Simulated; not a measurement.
# Emission and its phonon sideband

A model of a colour centre with displaced harmonic modes; the modes are chosen for illustration and stand for no material. The left panel shows one vibration and how strongly an electronic transition excites it, the right one the spectrum that follows at 150 K. The transition without any vibration lies at 3.882 eV (dashed).

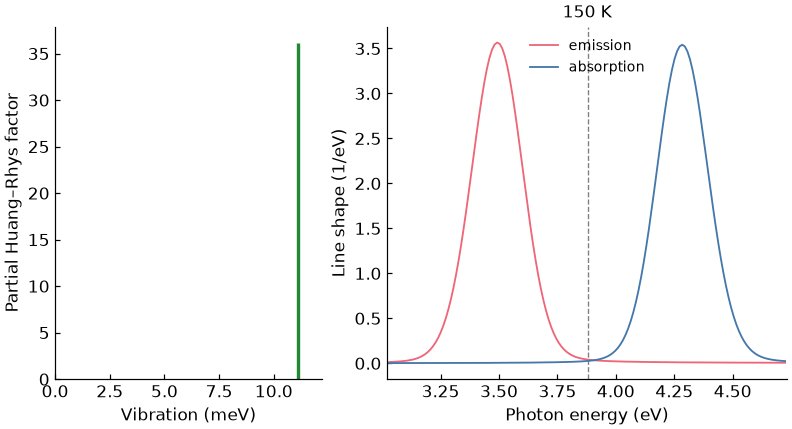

The Huang–Rhys factor is 36.10, the mean number of quanta that the transition leaves behind at low temperature, and the relaxation energy 0.40 eV. At absolute zero the zero-phonon line has a share exp(−36.10) = 2.1 × 10⁻¹⁶ of the line shape, before the factor of the photon energy that emission and absorption add, so the spectrum is all sideband. Emission peaks at 3.492 eV and absorption at 4.284 eV, on either side of the zero-phonon line.

Values given without a source come from calculations.

Measured cost: 0.16 s on 1 thread of Arm Neoverse V1, shared host (sum-sidebands (post-processing)).
